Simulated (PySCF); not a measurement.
**One shape, several levels: C2H2BrF (SMILES F/C=C/Br)**

Wanted: a comparison of 3 runs (MP2/pcseg-0, MP2/pcseg-1, MP2/pcseg-2) of C2H2BrF. Input form: a Python script.

Program for the calculation: PySCF 2.14.0.

## (1) The system as given

C2H2BrF: 6 atoms, total charge 0, spin state singlet. SMILES: `F/C=C/Br`. The shape is that of a GFN2-xTB optimisation.

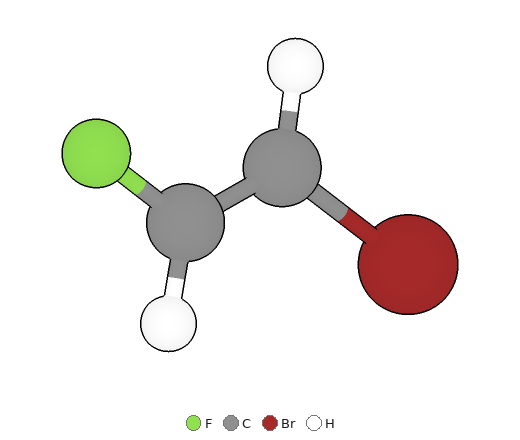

Viewed from a chosen angle; fluorine green, carbon grey, bromine red, hydrogen white.

## (2) A single-point energy at MP2/pcseg-0 (run 1)

File job.py:

```python
from pyscf import gto, mp

system = gto.M(
    atom='''
F      1.045570     1.477320     0.363320
C      0.515930     0.412360    -0.244660
C     -0.451970    -0.281810     0.325600
Br    -1.204380    -1.772010    -0.528570
H      0.964360     0.209360    -1.206180
H     -0.869510    -0.045220     1.290490
''',
    verbose=4,
    max_memory=1860,
    basis='pcseg-0',
    spin=0,
    charge=0,
)

mf = system.RHF()
mf.conv_tol = 1e-10
mf.kernel()
if not mf.converged:
    mf = mf.newton().run(mf.mo_coeff, mf.mo_occ)

pt = mp.MP2(mf, frozen=12).run()
e_final = pt.e_tot
print('E = %.10f Eh' % e_final)
```

Launch:

```sh
$ OMP_NUM_THREADS=1 python job.py
```

Standard output:

```text
PySCF version 2.14.0

[... 62 lines left out ...]
converged SCF energy = -2745.02905479928
[... 1 line left out ...]
******** <class 'pyscf.mp.mp2.RMP2'> ********
nocc = 17, nmo = 41
frozen orbitals 12
E(RMP2) = -2745.36989330196  E_corr = -0.340838502677582
E(SCS-RMP2) = -2745.36535377609  E_corr = -0.336298976808391
E_corr(same-spin) = -0.0838929535438933
E_corr(oppo-spin) = -0.256945549133689
E = -2745.3698933020 Eh
```

Run time: 0.8 s. Hardware: 1 thread of Arm Neoverse V2, shared host; peak memory 0.13 GiB.

## (3) A single-point energy at MP2/pcseg-1 (run 2)

File calc.py:

```python
from pyscf import gto, mp

mol = gto.M(
    atom=[
    ('F', (1.045570, 1.477320, 0.363320)),
    ('C', (0.515930, 0.412360, -0.244660)),
    ('C', (-0.451970, -0.281810, 0.325600)),
    ('Br', (-1.204380, -1.772010, -0.528570)),
    ('H', (0.964360, 0.209360, -1.206180)),
    ('H', (-0.869510, -0.045220, 1.290490)),
],
    basis='pcseg-1',
    max_memory=1860,
    verbose=3,
)

calc0 = mol.RHF()
calc0.conv_tol = 1e-10
calc0.kernel()
if not calc0.converged:
    calc0 = calc0.newton().run(calc0.mo_coeff, calc0.mo_occ)

pt = mp.MP2(calc0, frozen=12).run()
etot = pt.e_tot
print('E(%s) = %.9f' % ('MP2', etot))
```

Launch:

```sh
$ OMP_NUM_THREADS=1 python calc.py
```

Standard output:

```text
converged SCF energy = -2748.32645156578
E(RMP2) = -2748.89297995002  E_corr = -0.566528384244303
E(SCS-RMP2) = -2748.87484465382  E_corr = -0.54839308803837
E(MP2) = -2748.892979950
```

It took 1.8 s on 1 thread of Arm Neoverse V2, shared host; peak memory 0.18 GiB.

## (4) The energy at MP2/pcseg-2 (run 3)

File job.py:

```python
from pyscf import gto, scf, mp

mol = gto.M(
    atom='''
F    1.045570   1.477320   0.363320
C    0.515930   0.412360  -0.244660
C   -0.451970  -0.281810   0.325600
Br  -1.204380  -1.772010  -0.528570
H    0.964360   0.209360  -1.206180
H   -0.869510  -0.045220   1.290490
''',
    max_memory=1860,
    verbose=3,
    basis='pcseg-2',
)

mf = scf.RHF(mol)
mf.conv_tol = 1e-10
mf.kernel()
if not mf.converged:
    mf = mf.newton().run(mf.mo_coeff, mf.mo_occ)

pt = mp.MP2(mf, frozen=12).run()
energy = pt.e_tot
print('Final energy', energy)
```

Launch:

```sh
$ OMP_NUM_THREADS=1 python job.py
```

Standard output:

```text
converged SCF energy = -2748.79821364401
E(RMP2) = -2749.57481779307  E_corr = -0.776604149052259
E(SCS-RMP2) = -2749.55234422774  E_corr = -0.7541305837303
Final energy -2749.5748177930654
```

Run time: 14 s. Hardware: 1 thread of Arm Neoverse V2, shared host; peak memory 1 GiB.

## (5) Overview of the runs

```tsv
run	level	energy (Eh)	dipole moment (D) of the reference	HOMO energy (eV)	LUMO energy (eV)	wall time
1	MP2/pcseg-0	-2745.369893	0.50	-10.21	3.86	0.8 s
2	MP2/pcseg-1	-2748.892980	0.32	-10.09	3.68	1.8 s
3	MP2/pcseg-2	-2749.574818	0.24	-10.04	2.94	14 s
```

## (6) Results

| quantity | value |
| --- | --- |
| run 3: total energy | -2749.57482 Eh |
| run 3: dipole moment (Hartree–Fock density) | 0.24 D |
| run 3: HOMO energy (Hartree–Fock orbitals) | -10.04 eV |
| run 3: LUMO energy (Hartree–Fock orbitals) | 2.94 eV |
| run 3: HOMO–LUMO gap (Hartree–Fock orbitals) | 12.98 eV |
| run 3: correlation energy (12 core orbitals frozen) | -776.6 mEh |

Over the runs the total energy spans 114.422 eV. All runs together took 17 s, the longest 14 s.
